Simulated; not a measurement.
**CH₆NSi−: an energy map over bond length N1–C2 and dihedral H4–N1–C2–Si3**

Aim: map the energy of CH₆NSi, SMILES NC[SiH2-], charge −1 over two coordinates, and find its wells, ridges and stiffness.

Program: an electronic-structure code. Level of theory: RKS PBE0-D4/def2-TZVPD. These are calculated values, not measurements.

### 1 The starting structure

SMILES `NC[SiH2-]`, 9 atoms, charge -1, spin multiplicity 1.

Atoms are counted from 1 here; the program's logs count them from 0.

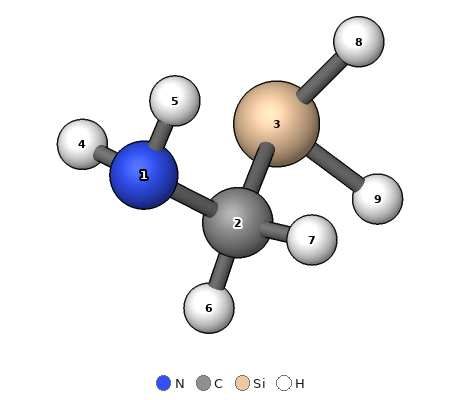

The starting geometry (nitrogen blue, carbon grey, silicon light orange, hydrogen white); atoms are numbered from 1 in the order of the file.

As a file:

```xyz
9

N    -0.6985    0.8245   -1.1119
C     0.2742    0.5510   -0.0089
Si   -0.2471   -0.9820    1.1459
H    -1.6386    0.7408   -0.6907
H    -0.6689    0.0116   -1.7432
H     0.3418    1.4743    0.6105
H     1.2752    0.4325   -0.4791
H     0.3434   -2.0932    0.2123
H     1.0184   -0.9596    2.0652
```

This geometry comes from a loose relaxation at PBE in a small basis, which is not shown.

### 2 The minimum at this level

Input file input.yaml:

```yaml
crystal:
  periodic: [false, false, false]
  atoms:
    - { symbol: "N", position_ang: [-0.698457, 0.824539, -1.111859] }
    - { symbol: C, position_ang: [0.274193, 0.551045, -0.00895] }
    - { symbol: Si, position_ang: [-0.247052, -0.982025, 1.145859] }
    - { symbol: H, position_ang: [-1.638556, 0.740836, -0.690727] }
    - { symbol: H, position_ang: [-0.668875, 0.011618, -1.743216] }
    - { symbol: H, position_ang: [0.341759, 1.474314, 0.610477] }
    - { symbol: H, position_ang: [1.275237, 0.432484, -0.479127] }
    - { symbol: H, position_ang: [0.343372, -2.093203, 0.212325] }
    - { symbol: H, position_ang: [1.018379, -0.959619, 2.065237] }
total_charge: -1
basis:
  gaussian: { orbitals: def2-TZVPD }
hamiltonian:
  xc: pbe0
  dispersion: d4
output:
  forces: true
relax:
  f_tol: 0.003
  max_steps: 120
```

Launch:

```console
> dft run input.yaml --threads 1 --pin off --max-ram 2560MiB --backend cpu --events-out ev --progress --plain --runs-dir out
```

The log of the run:

```text
Warning: RAYON_NUM_THREADS=1 ignored (pool sized by the plan → 1); use --threads N
The last accepted step is kept in <dir> (removed where the run ends without a failure and the disk answers)
Engine: dft, aarch64-unknown-linux-gnu
Functional definition: PBE0
  parameter a = 0.25
  parameter kappa = 0.804
  parameter beta = 0.06672455060314922
  exchange = (1 - a)*pbe_x(kappa = kappa, mu = beta*pi^2/3) + a*exact_x
  correlation = pbe_c(beta = beta)
955 factors; their error is unknown
mean field evaluation 1: about -10494.9176 eV, gradient 2.5e1 eV
mean field evaluation 2: about -10494.7577 eV, gradient 2.9e1 eV
mean field evaluation 4: about -10496.6452 eV, gradient 1.0e0 eV
mean field evaluation 8: about -10496.6494 eV, gradient 2.8e-2 eV
mean field evaluation 16: about -10496.6445 eV, gradient 7.5e-5 eV
mean field -10496.64451145 eV, -385.7445709148 hartree, gradient 1.8e-5 eV, S^2 0.000000; 0 other end points of the search recorded, 0 dependent functions left out
the calculation of the forces begins
reference -10496.64455059 eV, -385.7445723529 hartree; 17, 17 occupied and 154, 154 virtual orbitals, 955 factors
relax step   1: F+E_penalty+E_count = -10496.80460551 eV  Δ(F+E_penalty+E_count) = +0.000e0 eV  max|allowed force component| = 4.939e-1 eV/Å  Δτ_max = 0.0000 Å  (28 SCF iters, accepted)
these checks for a lower state are left out or cut short: starts, cluster_reference, orbital_swaps, neighbouring_geometries, increment
955 factors; their error is unknown
mean field -10496.66874820 eV, -385.7454615989 hartree, gradient 2.5e-5 eV, S^2 0.000000; 0 other end points of the search recorded, 0 dependent functions left out
the calculation of the forces begins
reference -10496.66878755 eV, -385.7454630447 hartree; 17, 17 occupied and 154, 154 virtual orbitals, 955 factors
relax step   2: F+E_penalty+E_count = -10496.82913487 eV  Δ(F+E_penalty+E_count) = -2.453e-2 eV  max|allowed force component| = 2.060e-1 eV/Å  Δτ_max = 0.0247 Å  (30 SCF iters, accepted)
these checks for a lower state are left out or cut short: starts, cluster_reference, orbital_swaps, neighbouring_geometries, increment
955 factors; their error is unknown
mean field evaluation 32: about -10496.6716 eV, gradient 2.5e-5 eV
mean field -10496.67162588 eV, -385.7455673514 hartree, gradient 2.5e-5 eV, S^2 0.000000; 0 other end points of the search recorded, 0 dependent functions left out
the calculation of the forces begins
reference -10496.67166535 eV, -385.7455688022 hartree; 17, 17 occupied and 154, 154 virtual orbitals, 955 factors
relax step   3: F+E_penalty+E_count = -10496.83234354 eV  Δ(F+E_penalty+E_count) = -3.209e-3 eV  max|allowed force component| = 4.306e-2 eV/Å  Δτ_max = 0.0228 Å  (31 SCF iters, accepted)
these checks for a lower state are left out or cut short: starts, cluster_reference, orbital_swaps, neighbouring_geometries, increment
955 factors; their error is unknown
mean field -10496.67216679 eV, -385.7455872298 hartree, gradient 2.5e-5 eV, S^2 0.000000; 0 other end points of the search recorded, 0 dependent functions left out
the calculation of the forces begins
reference -10496.67220627 eV, -385.7455886803 hartree; 17, 17 occupied and 154, 154 virtual orbitals, 955 factors
relax step   4: F+E_penalty+E_count = -10496.83283180 eV  Δ(F+E_penalty+E_count) = -4.883e-4 eV  max|allowed force component| = 1.419e-2 eV/Å  Δτ_max = 0.0102 Å  (31 SCF iters, accepted)
these checks for a lower state are left out or cut short: starts, cluster_reference, orbital_swaps, neighbouring_geometries, increment
955 factors; their error is unknown
mean field -10496.67220670 eV, -385.7455886963 hartree, gradient 2.5e-5 eV, S^2 0.000000; 0 other end points of the search recorded, 0 dependent functions left out
the calculation of the forces begins
reference -10496.67224617 eV, -385.7455901467 hartree; 17, 17 occupied and 154, 154 virtual orbitals, 955 factors
relax step   5: F+E_penalty+E_count = -10496.83286399 eV  Δ(F+E_penalty+E_count) = -3.219e-5 eV  max|allowed force component| = 1.062e-2 eV/Å  Δτ_max = 0.0019 Å  (31 SCF iters, accepted)
these checks for a lower state are left out or cut short: starts, cluster_reference, orbital_swaps, neighbouring_geometries, increment
955 factors; their error is unknown
mean field -10496.67221559 eV, -385.7455890229 hartree, gradient 2.5e-5 eV, S^2 0.000000; 0 other end points of the search recorded, 0 dependent functions left out
the calculation of the forces begins
reference -10496.67225507 eV, -385.7455904737 hartree; 17, 17 occupied and 154, 154 virtual orbitals, 955 factors
relax step   6: F+E_penalty+E_count = -10496.83287921 eV  Δ(F+E_penalty+E_count) = -1.522e-5 eV  max|allowed force component| = 3.814e-3 eV/Å  Δτ_max = 0.0056 Å  (31 SCF iters, accepted)
these checks for a lower state are left out or cut short: starts, cluster_reference, orbital_swaps, neighbouring_geometries, increment
955 factors; their error is unknown
mean field -10496.67221345 eV, -385.7455889444 hartree, gradient 2.5e-5 eV, S^2 0.000000; 0 other end points of the search recorded, 0 dependent functions left out
the calculation of the forces begins
reference -10496.67225294 eV, -385.7455903955 hartree; 17, 17 occupied and 154, 154 virtual orbitals, 955 factors
relax step   7: F+E_penalty+E_count = -10496.83288415 eV  Δ(F+E_penalty+E_count) = -4.943e-6 eV  max|allowed force component| = 3.271e-3 eV/Å  Δτ_max = 0.0058 Å  (31 SCF iters, accepted)
these checks for a lower state are left out or cut short: starts, cluster_reference, orbital_swaps, neighbouring_geometries, increment
955 factors; their error is unknown
mean field evaluation 64: about -10496.6722 eV, gradient 1.8e-4 eV
mean field -10496.67221785 eV, -385.7455891059 hartree, gradient 2.5e-5 eV, S^2 0.000000; 0 other end points of the search recorded, 0 dependent functions left out
the calculation of the forces begins
reference -10496.67225733 eV, -385.7455905570 hartree; 17, 17 occupied and 154, 154 virtual orbitals, 955 factors
relax step   8: F+E_penalty+E_count = -10496.83288892 eV  Δ(F+E_penalty+E_count) = -4.770e-6 eV  max|allowed force component| = 3.551e-3 eV/Å  Δτ_max = 0.0020 Å  (31 SCF iters, accepted)
these checks for a lower state are left out or cut short: starts, cluster_reference, orbital_swaps, neighbouring_geometries, increment
955 factors; their error is unknown
mean field -10496.67220526 eV, -385.7455886432 hartree, gradient 2.5e-5 eV, S^2 0.000000; 0 other end points of the search recorded, 0 dependent functions left out
the calculation of the forces begins
reference -10496.67224475 eV, -385.7455900945 hartree; 17, 17 occupied and 154, 154 virtual orbitals, 955 factors
relax step   9: F+E_penalty+E_count = -10496.83289395 eV  Δ(F+E_penalty+E_count) = -5.026e-6 eV  max|allowed force component| = 1.452e-3 eV/Å  Δτ_max = 0.0025 Å  (31 SCF iters, accepted)
955 factors; their error is unknown
mean field evaluation 96: about -10496.6722 eV, gradient 2.4e-4 eV
mean field -10496.67220526 eV, -385.7455886432 hartree, gradient 2.5e-5 eV, S^2 0.000000; 1 other end points of the search recorded, 0 dependent functions left out
the calculation of the forces begins
reference -10496.67224475 eV, -385.7455900945 hartree; 17, 17 occupied and 154, 154 virtual orbitals, 955 factors
Total energy: -10496.83293344 eV, -385.7514952950 hartree
Atom 0 at    -0.690437     0.805805    -1.106772 Å, force    -0.001019     0.001320     0.000297 eV/Å
Atom 1 at     0.274224     0.550153    -0.006905 Å, force    -0.001452     0.000305    -0.000624 eV/Å
Atom 2 at    -0.226483    -0.966985     1.127492 Å, force    -0.001298     0.000578     0.000039 eV/Å
Atom 3 at    -1.619581     0.752243    -0.690222 Å, force    -0.000112    -0.000315    -0.000296 eV/Å
Atom 4 at    -0.665812    -0.009584    -1.713960 Å, force     0.000789    -0.001005     0.000707 eV/Å
Atom 5 at     0.325999     1.460183     0.605560 Å, force     0.000780     0.000324    -0.000426 eV/Å
Atom 6 at     1.265155     0.440943    -0.463379 Å, force     0.000960    -0.000116     0.000126 eV/Å
Atom 7 at     0.322744    -2.077672     0.199223 Å, force     0.000691     0.000053    -0.000138 eV/Å
Atom 8 at     1.014192    -0.955097     2.048982 Å, force     0.000661    -0.001143     0.000315 eV/Å
Dipole moment:     0.099875     0.481711    -0.611559 e Å
```

It took 63 s on 1 thread of Arm Neoverse V1, shared host; peak memory 0.32 GiB.

Step by step:

```csv
step,energy from step 1 (eV),largest force component (eV/Å)
1,0.0000,0.4939
2,-0.0245,0.2060
3,-0.0277,0.0431
4,-0.0282,0.0142
5,-0.0283,0.0106
6,-0.0283,0.0038
7,-0.0283,0.0033
8,-0.0283,0.0036
9,-0.0283,0.0015
```

Close pairs (by a distance rule), those that changed most:

```csv
bond,before (Å),after (Å),change (Å)
C2–Si3,1.989,1.959,-0.029
Si3–H9,1.564,1.545,-0.019
Si3–H8,1.567,1.548,-0.019
C2–H7,1.112,1.096,-0.016
C2–H6,1.114,1.098,-0.016
N1–H4,1.034,1.020,-0.014
N1–H5,1.030,1.017,-0.013
N1–C2,1.496,1.485,-0.011
```

### 3 Setting up the map

First coordinate, bond length N1–C2: 9 values from 1.307 to 1.856 Å. Second coordinate, dihedral H4–N1–C2–Si3: 10 values from −180 to 144 °, periodic.

Nothing else is relaxed (all other coordinates rigid). Energies count from the relaxed molecule at the same level. Points are written as (first, second).

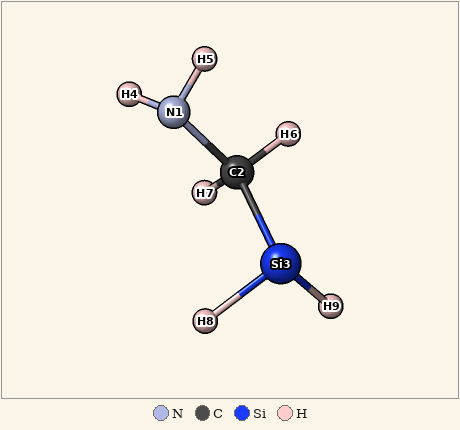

The geometry at (1.650 Å, −144°).

Below, 3 of the grid's runs; all are launched alike.

### 4 Point (1.650 Å, −144°)

Input file input.yaml:

```yaml
crystal:
  periodic: [false, false, false]
  atoms:
    - { symbol: "N", position_ang: [-0.690437, 0.805805, -1.106772] }
    - { symbol: C, position_ang: [0.381308, 0.521773, 0.115189] }
    - { symbol: Si, position_ang: [2.025672, 1.576811, -0.033918] }
    - { symbol: H, position_ang: [-1.619581, 0.752243, -0.690222] }
    - { symbol: H, position_ang: [-0.665812, -0.009584, -1.71396] }
    - { symbol: H, position_ang: [0.632232, -0.547103, 0.09301] }
    - { symbol: H, position_ang: [-0.152668, 0.683373, 1.059114] }
    - { symbol: H, position_ang: [1.460514, 2.882387, 0.576843] }
    - { symbol: H, position_ang: [2.692551, 1.10789, 1.279073] }
total_charge: -1
basis:
  gaussian: { orbitals: def2-TZVPD }
hamiltonian:
  xc: pbe0
  dispersion: d4
output:
  forces: true
```

Launch:

```console
> dft run input.yaml --threads 1 --pin off --max-ram 2560MiB --backend cpu --events-out ev --progress --plain --runs-dir out
```

The log of the run:

```text
Warning: RAYON_NUM_THREADS=1 ignored (pool sized by the plan → 1); use --threads N
Engine: dft, aarch64-unknown-linux-gnu
Functional definition: PBE0
  parameter a = 0.25
  parameter kappa = 0.804
  parameter beta = 0.06672455060314922
  exchange = (1 - a)*pbe_x(kappa = kappa, mu = beta*pi^2/3) + a*exact_x
  correlation = pbe_c(beta = beta)
955 factors; their error is unknown
mean field evaluation 1: about -10494.4148 eV, gradient 2.5e1 eV
mean field evaluation 2: about -10494.3479 eV, gradient 2.8e1 eV
mean field evaluation 4: about -10496.1217 eV, gradient 1.1e0 eV
mean field evaluation 8: about -10496.1249 eV, gradient 2.0e-2 eV
mean field evaluation 16: about -10496.1197 eV, gradient 2.9e-5 eV
mean field -10496.11972047 eV, -385.7252852019 hartree, gradient 2.9e-5 eV, S^2 0.000000; 0 other end points of the search recorded, 0 dependent functions left out
the calculation of the forces begins
reference -10496.11975854 eV, -385.7252866010 hartree; 17, 17 occupied and 154, 154 virtual orbitals, 955 factors
Total energy: -10496.27496482 eV, -385.7309903264 hartree
Atom 0 at    -0.690437     0.805805    -1.106772 Å, force     1.366178    -0.403484     1.886040 eV/Å
Atom 1 at     0.381308     0.521773     0.115189 Å, force    -1.374675     0.142102    -1.502508 eV/Å
Atom 2 at     2.025672     1.576811    -0.033918 Å, force    -0.074581     0.224024    -0.346463 eV/Å
Atom 3 at    -1.619581     0.752243    -0.690222 Å, force     0.147722     0.039780     0.103042 eV/Å
Atom 4 at    -0.665812    -0.009584    -1.713960 Å, force     0.258307     0.057783     0.005821 eV/Å
Atom 5 at     0.632232    -0.547103     0.093010 Å, force    -0.040022     0.005768    -0.048659 eV/Å
Atom 6 at    -0.152668     0.683373     1.059114 Å, force    -0.166664     0.115561    -0.162935 eV/Å
Atom 7 at     1.460514     2.882387     0.576843 Å, force     0.055366    -0.057800     0.002918 eV/Å
Atom 8 at     2.692551     1.107890     1.279073 Å, force    -0.171630    -0.123733     0.062742 eV/Å
Dipole moment:    -1.062466    -0.703304     0.075774 e Å
```

Wall time 6.1 s (1 thread of Arm Neoverse V1, shared host); peak memory 0.31 GiB.

On the map this point reads 54 kJ/mol.

[end of part 1 of 2]
